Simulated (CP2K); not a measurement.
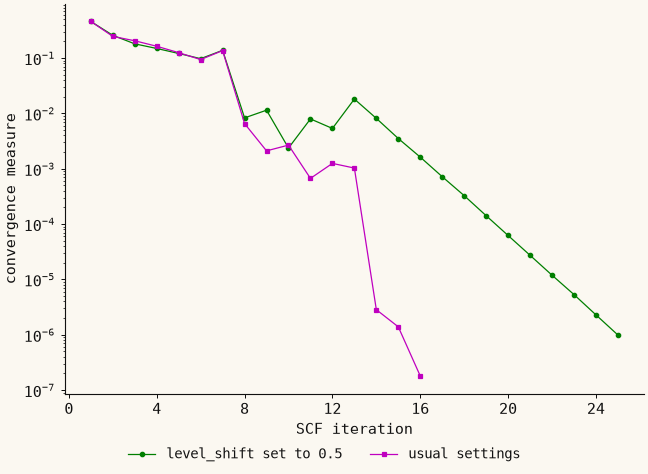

Two SCF runs that differ in one setting.
BeF2; RHF PM6 in CP2K.

Question: Which runs converged, and in how many iterations?

Answer: “usual settings” converged in 16 iterations. “level_shift set to 0.5” converged in 25 iterations. A level shift pushes the empty orbitals up, which shortens each step: safer, but slower. Both end at the same energy within 1 meV.

Timing: of two timed runs behind this (inputs of 3 atoms), the shorter took 0.91 s of wall time and the longer 0.95 s, on one thread of Intel Xeon Platinum 8375C (Ice Lake). The hosts were shared with other jobs.
